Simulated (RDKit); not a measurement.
# One shape, several levels: C3H7N (1-methylethenylamine)

Aim: a comparison of 3 runs (MMFF94, UFF, extended Hückel) of C3H7N (1-methylethenylamine). Input form: a Python script.

The calculation is run with RDKit 2026.09.1.

### 1 Starting point

C3H7N: 11 atoms, total charge 0, spin state singlet. SMILES: `C=C(C)N`. Geometry: relaxed at GFN2-xTB. This is one conformer, not always the lowest.

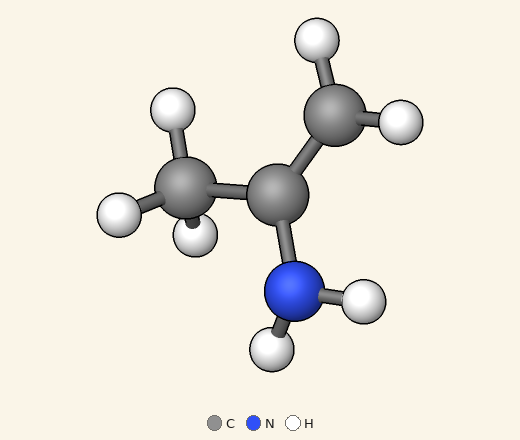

The structure, seen from a chosen angle (carbon grey, nitrogen blue, hydrogen white).

### 2 A single-point energy at MMFF94 (run 1)

Input file mol.sdf:

```

     RDKit          3D

 11 10  0  0  0  0  0  0  0  0999 V2000
   -0.3606    1.4199   -0.1360 C   0  0  0  0  0  0  0  0  0  0  0  0
    0.0486    0.1547   -0.1244 C   0  0  0  0  0  0  0  0  0  0  0  0
   -0.1923   -0.7745    1.0281 C   0  0  0  0  0  0  0  0  0  0  0  0
    0.8054   -0.4006   -1.1493 N   0  0  0  0  0  0  0  0  0  0  0  0
   -0.1764    2.0662   -0.9768 H   0  0  0  0  0  0  0  0  0  0  0  0
   -0.8712    1.8530    0.7033 H   0  0  0  0  0  0  0  0  0  0  0  0
   -0.7923   -1.6279    0.7106 H   0  0  0  0  0  0  0  0  0  0  0  0
    0.7572   -1.1515    1.4052 H   0  0  0  0  0  0  0  0  0  0  0  0
   -0.7132   -0.2629    1.8310 H   0  0  0  0  0  0  0  0  0  0  0  0
    0.7975    0.1183   -2.0135 H   0  0  0  0  0  0  0  0  0  0  0  0
    0.6972   -1.3946   -1.2781 H   0  0  0  0  0  0  0  0  0  0  0  0
  2  1  2  0
  3  2  1  0
  4  2  1  0
  5  1  1  0
  6  1  1  0
  7  3  1  0
  8  3  1  0
  9  3  1  0
 10  4  1  0
 11  4  1  0
M  END
$$$$
```

Input file run.py:

```python
import json
import numpy as np
from rdkit import Chem
from rdkit.Chem import AllChem

m = Chem.MolFromMolFile("mol.sdf", removeHs=False)
symbols = [a.GetSymbol() for a in m.GetAtoms()]
start = m.GetConformer().GetPositions().copy()

props = AllChem.MMFFGetMoleculeProperties(m, mmffVariant="MMFF94")
ff = AllChem.MMFFGetMoleculeForceField(m, props)
e = ff.CalcEnergy()
g = np.array(ff.CalcGrad()).reshape(-1, 3)
print(f"MMFF94 energy {e:.5f} kcal/mol, gradient norm {np.linalg.norm(g):.4f} kcal/mol/angstrom")
print("atom  type  charge   gradient")
for i, a in enumerate(symbols):
    print(f"{a:<2}{i + 1:<3} {props.GetMMFFAtomType(i):4d} {props.GetMMFFPartialCharge(i):8.4f}  " + " ".join(f"{c:9.4f}" for c in g[i]))
names = ["Bond", "Angle", "StretchBend", "Oop", "Torsion", "VdW", "Ele"]
terms = []
for name in names:
    for other in names:
        getattr(props, f"SetMMFF{other}Term")(other == name)
    terms.append(AllChem.MMFFGetMoleculeForceField(m, props).CalcEnergy())
    print(f"{name:<12} {terms[-1]:11.5f} kcal/mol")
json.dump(dict(symbols=symbols, start=start.tolist(), energy=e, gradient=g.tolist(), charges_other=[props.GetMMFFPartialCharge(i) for i in range(len(symbols))], atom_types=[str(props.GetMMFFAtomType(i)) for i in range(len(symbols))], energy_term_names=names, energy_terms=terms), open("results.json", "w"))
```

On the command line:

```bash
$ python run.py
```

Standard output:

```text
MMFF94 energy -1.24212 kcal/mol, gradient norm 41.9424 kcal/mol/angstrom
atom  type  charge   gradient
C 1      2  -0.3000     1.6952   -3.6035    1.3765
C 2      2  -0.0382   -19.5644   22.9791   12.3759
C 3      1   0.1382     2.7888   -5.1328    0.9654
N 4     40  -0.9000     4.2105  -13.8576   -8.6436
H 5      5   0.1500    -3.0332   -4.0857    4.0737
H 6      5   0.1500     6.7885   -2.3277   -5.8948
H 7      5   0.0000     2.8962    1.8130    0.3839
H 8      5   0.0000    -3.0501    0.8850   -3.9228
H 9      5   0.0000     2.8705   -0.2920   -6.9204
H 10    28   0.4000     1.8314   -4.3107    6.6350
H 11    28   0.4000     2.5665    7.9329   -0.4288
Bond             0.44714 kcal/mol
Angle            1.62316 kcal/mol
StretchBend     -0.08820 kcal/mol
Oop             -0.70710 kcal/mol
Torsion          0.39484 kcal/mol
VdW              3.45417 kcal/mol
Ele             -6.36613 kcal/mol
```

Wall time 0.22 s (1 thread of Arm Neoverse V1, shared host).

### 3 A single-point energy at UFF (run 2)

Input file mol.xyz:

```xyz
11

C     -0.360590     1.419910    -0.136040
C      0.048620     0.154740    -0.124440
C     -0.192310    -0.774540     1.028150
N      0.805410    -0.400610    -1.149280
H     -0.176360     2.066230    -0.976800
H     -0.871250     1.852990     0.703290
H     -0.792270    -1.627910     0.710560
H      0.757210    -1.151540     1.405210
H     -0.713230    -0.262900     1.830980
H      0.797530     0.118270    -2.013500
H      0.697240    -1.394640    -1.278140
```

Input file job.py:

```python
# UFF energy with RDKit
import json
import numpy as np
from rdkit import Chem
from rdkit.Chem import AllChem
from rdkit.Chem import rdDetermineBonds

mol = Chem.MolFromXYZFile("mol.xyz")
rdDetermineBonds.DetermineBonds(mol, charge=0)
print("perceived SMILES:", Chem.MolToSmiles(Chem.RemoveHs(mol)))
symbols = [a.GetSymbol() for a in mol.GetAtoms()]
start = mol.GetConformer().GetPositions().copy()

ff = AllChem.UFFGetMoleculeForceField(mol)
e = ff.CalcEnergy()
g = np.array(ff.CalcGrad()).reshape(-1, 3)
print(f"UFF energy {e:.5f} kcal/mol, gradient norm {np.linalg.norm(g):.4f} kcal/mol/angstrom")
json.dump(dict(symbols=symbols, start=start.tolist(), energy=e, gradient=g.tolist()), open("results.json", "w"))
```

On the command line:

```bash
$ python job.py
```

Standard output:

```text
perceived SMILES: C=C(C)N
UFF energy 13.35272 kcal/mol, gradient norm 96.0590 kcal/mol/angstrom
```

Run time: 0.22 s. Hardware: 1 thread of Arm Neoverse V1, shared host.

### 4 Energy and one-electron properties at extended Hückel (run 3)

mol.xyz is that of step 3.

Input file ff.py:

```python
# eht eht with RDKit
import json
import numpy as np
from rdkit import Chem
from rdkit.Chem import AllChem
from rdkit.Chem import rdDetermineBonds
from rdkit.Chem import rdEHTTools

molecule = Chem.MolFromXYZFile("mol.xyz")
symbols = [a.GetSymbol() for a in molecule.GetAtoms()]
start = molecule.GetConformer().GetPositions().copy()

ok, res = rdEHTTools.RunMol(molecule, keepOverlapAndHamiltonianMatrices=True)
if not ok:
    raise RuntimeError("the extended Hueckel run failed")
eps = np.array(res.GetOrbitalEnergies())
nel = res.numElectrons
homo = (nel + 1) // 2 - 1
print(f"{res.numOrbitals} orbitals, {nel} valence electrons, sum of one-electron energies {res.totalEnergy:.4f} eV")
for i in range(max(0, homo - 5), min(len(eps), homo + 6)):
    print(f"{i + 1:4d} {eps[i]:10.4f} eV", "(HOMO)" if i == homo else "(LUMO)" if i == homo + 1 else "")
q = np.array(res.GetAtomicCharges())
print("Mulliken charges:", " ".join(f"{a}{i + 1}={c:+.3f}" for i, (a, c) in enumerate(zip(symbols, q))))
op = res.GetReducedOverlapPopulationMatrix()
pairs = [(k, i, op[i * (i + 1) // 2 + k]) for i in range(len(symbols)) for k in range(i) if abs(op[i * (i + 1) // 2 + k]) > 0.1]
print("reduced overlap populations above 0.1")
for k, i, p in pairs:
    print(f"  {symbols[k]}{k + 1}-{symbols[i]}{i + 1} {p:7.3f}")
json.dump(dict(symbols=symbols, start=start.tolist(), energy=res.totalEnergy * 23.060548, homo=eps[homo], lumo=eps[homo + 1] if homo + 1 < len(eps) else None, orbital_energies=eps.round(4).tolist(), charges_mulliken=q.tolist(), bond_orders=[[k + 1, i + 1, round(p, 4)] for k, i, p in pairs], nel=nel), open("results.json", "w"))
```

On the command line:

```bash
$ python ff.py
```

Standard output:

```text
23 orbitals, 24 valence electrons, sum of one-electron energies -435.7895 eV
   7   -15.7738 eV
   8   -15.2747 eV
   9   -14.7750 eV
  10   -14.0919 eV
  11   -13.7529 eV
  12   -12.2313 eV (HOMO)
  13    -7.2410 eV (LUMO)
  14     1.6028 eV
  15     2.8890 eV
  16     5.3924 eV
  17     5.5132 eV
Mulliken charges: C1=-0.402 C2=+0.373 C3=-0.070 N4=-0.526 H5=+0.043 H6=+0.044 H7=+0.033 H8=+0.033 H9=+0.022 H10=+0.224 H11=+0.225
reduced overlap populations above 0.1
  C1-C2   1.275
  C2-C3   0.799
  C2-N4   0.821
  C1-H5   0.794
  C1-H6   0.799
  C3-H7   0.780
  C3-H8   0.782
  C3-H9   0.796
  N4-H10   0.731
  N4-H11   0.730
```

Run time: 0.22 s. Hardware: 1 thread of Arm Neoverse V1, shared host.

Atomic charges (e):

```
atom  Mulliken
  C1    -0.402
  C2    +0.373
  C3    -0.070
  N4    -0.526
  H5    +0.043
  H6    +0.044
  H7    +0.033
  H8    +0.033
  H9    +0.022
 H10    +0.224
 H11    +0.225
```

### 5 The series

```
run            level        task  energy (Eh)  largest force (eV/Å)  wall time
  1           MMFF94      energy    -0.001979                 1.414     0.22 s
  2              UFF      energy     0.021279                 2.327     0.22 s
  3  extended Hückel  properties   -16.014970                     –     0.22 s
```

### 6 What came out

| quantity | value |
| --- | --- |
| run 3: sum of orbital energies | -16.01497 Eh |
| run 3: HOMO energy | -12.23 eV |
| run 3: LUMO energy | -7.24 eV |
| run 3: HOMO–LUMO gap | 4.99 eV |

**Reading.** Force-field and semi-empirical energies have zeros of their own, so their totals don't compare. All runs together took 0.66 s, the longest 0.22 s.
